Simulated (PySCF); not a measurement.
NMR shielding calculation of C₇H₆NP

The run: NMR shielding calculation of C₇H₆NP. Method and program: GIAO BHandHLYP/pcSseg-1 NMR shielding, non-relativistic, gas phase (PySCF 2.14.0).

The geometry comes from this level: GFN2-xTB. It belongs to a series of runs on one base structure; here: BHandHLYP/pcSseg-1; level_shift 0.2. Figures and captions count atoms from 1; the log counts them from 0 in places.

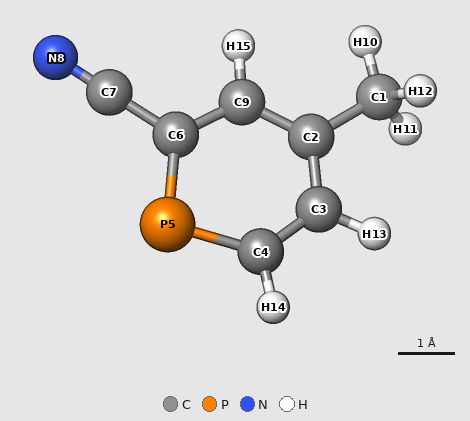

**Figure 1.** The input geometry (ball-and-stick view, seen at a tilt; atoms are numbered from 1 in the order of the input). Bond lengths as drawn: C–C 1.38 to 1.50 Å, C–H 1.08 to 1.09 Å, C–N 1.15 Å and C–P 1.74 to 1.75 Å.

**Summary**

- outcome: converged
- total energy: −666.175291 hartree
- HOMO: −8.17 eV
- LUMO: −1.44 eV
- dipole moment: 5.96 D
- isotropic shielding, C: 16.5 to 161.2 ppm
- isotropic shielding, P: 58.2 ppm
- isotropic shielding, N: −62.7 ppm
- isotropic shielding, H: 22.7 to 29.6 ppm
- hardware: 1 CPU thread, shared host
- wall time: 31 s
- peak memory: 0.84 GiB

**Remarks**

Settings chosen away from the usual ones: BHandHLYP/pcSseg-1; level_shift 0.2.

**Input**
```
{"job": {"kind": "nmr", "xc": "BHandHLYP", "basis": "pcSseg-1", "pop": false, "scf": {"level_shift": 0.2}}, "charge": 0, "multiplicity": 1}
C     -1.929583    -1.006773     0.077091
C     -0.689629    -0.167827     0.032074
C     -0.811172     1.221222     0.093393
C      0.249993     2.096510     0.065926
P      1.928197     1.669509    -0.048224
C      1.757296    -0.072610    -0.110640
C      2.948769    -0.820847    -0.210727
N      3.913541    -1.437013    -0.290197
C      0.552990    -0.769894    -0.068264
H     -1.690445    -2.064523     0.006750
H     -2.593712    -0.744165    -0.745403
H     -2.469916    -0.833384     1.007236
H     -1.811006     1.631436     0.167507
H      0.038094     3.157616     0.119213
H      0.602170    -1.851267    -0.117645
```

The first line tells a small driver script what to run in PySCF; the rest is the geometry in Å.

Launched with:
```bash
OMP_NUM_THREADS=1 python <driver script> task.json out
```

**The program's output**
```
final grid: 133608 points
cycle   1  E = -666.0605355981  dE =  1.878e+00  |g| = 6.074e-01  |ddm| = 3.946e+00
cycle   2  E = -666.0895124485  dE = -2.898e-02  |g| = 6.442e-01  |ddm| = 1.114e+00
cycle   3  E = -666.1710654217  dE = -8.155e-02  |g| = 1.222e-01  |ddm| = 4.343e-01
cycle   4  E = -666.1748794920  dE = -3.814e-03  |g| = 3.505e-02  |ddm| = 2.275e-01
cycle   5  E = -666.1752580326  dE = -3.785e-04  |g| = 8.381e-03  |ddm| = 6.159e-02
cycle   6  E = -666.1752848143  dE = -2.678e-05  |g| = 3.301e-03  |ddm| = 1.738e-02
cycle   7  E = -666.1752897771  dE = -4.963e-06  |g| = 1.174e-03  |ddm| = 7.199e-03
cycle   8  E = -666.1752909330  dE = -1.156e-06  |g| = 5.604e-04  |ddm| = 3.201e-03
cycle   9  E = -666.1752913050  dE = -3.720e-07  |g| = 2.734e-04  |ddm| = 1.669e-03
cycle  10  E = -666.1752914321  dE = -1.271e-07  |g| = 1.372e-04  |ddm| = 9.410e-04
cycle  11  E = -666.1752914656  dE = -3.349e-08  |g| = 6.816e-05  |ddm| = 4.526e-04
cycle  12  E = -666.1752914742  dE = -8.592e-09  |g| = 4.055e-05  |ddm| = 2.506e-04
cycle  13  E = -666.1752914763  dE = -2.108e-09  |g| = 1.648e-05  |ddm| = 1.186e-04
cycle  14  E = -666.1752914767  dE = -4.300e-10  |g| = 9.405e-06  |ddm| = 5.660e-05
level shift removed, Fock matrix diagonalised once more
converged SCF energy = -666.1752914767

GIAO shielding tensors (ppm)
atom      isotropic    diamagn.    paramagn.     s11        s22        s33       span
  0 C      161.166     244.353     -83.187    139.487    156.257    187.753     48.266
  1 C       37.675     261.205    -223.529    -63.502     -3.268    179.796    243.298
  2 C       41.633     252.194    -210.561    -72.342     27.277    169.964    242.306
  3 C       16.505     262.294    -245.789   -158.624     27.707    180.432    339.056
  4 P       58.221     964.771    -906.550   -264.719    -69.097    508.481    773.200
  5 C       31.904     262.669    -230.764   -146.232     65.210    176.735    322.967
  6 C       61.514     257.793    -196.279    -66.364    -52.169    303.074    369.438
  7 N      -62.715     340.353    -403.068   -207.615   -183.072    202.542    410.157
  8 C       36.046     252.633    -216.587    -76.172     28.878    155.433    231.605
  9 H       29.558      29.973      -0.415     24.318     29.356     35.000     10.682
 10 H       28.986      28.523       0.463     24.397     27.576     34.985     10.588
 11 H       28.979      28.505       0.474     24.451     27.487     34.998     10.547
 12 H       23.746      32.005      -8.259     19.283     23.086     28.868      9.585
 13 H       22.695      29.500      -6.805     20.060     20.779     27.246      7.186
 14 H       23.548      33.501      -9.954     19.205     21.890     29.548     10.343
```

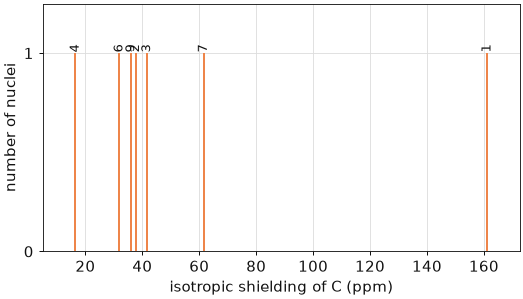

**Figure 2.** Isotropic shieldings of the carbon nuclei in this fixed geometry, labelled by atom number; shielding grows to the right, so chemical shift grows to the left. The least shielded is C4 (16.5 ppm), the most shielded C1 (161.2 ppm).

Hardware: one thread of Arm Neoverse V2. The machine was shared with other jobs.
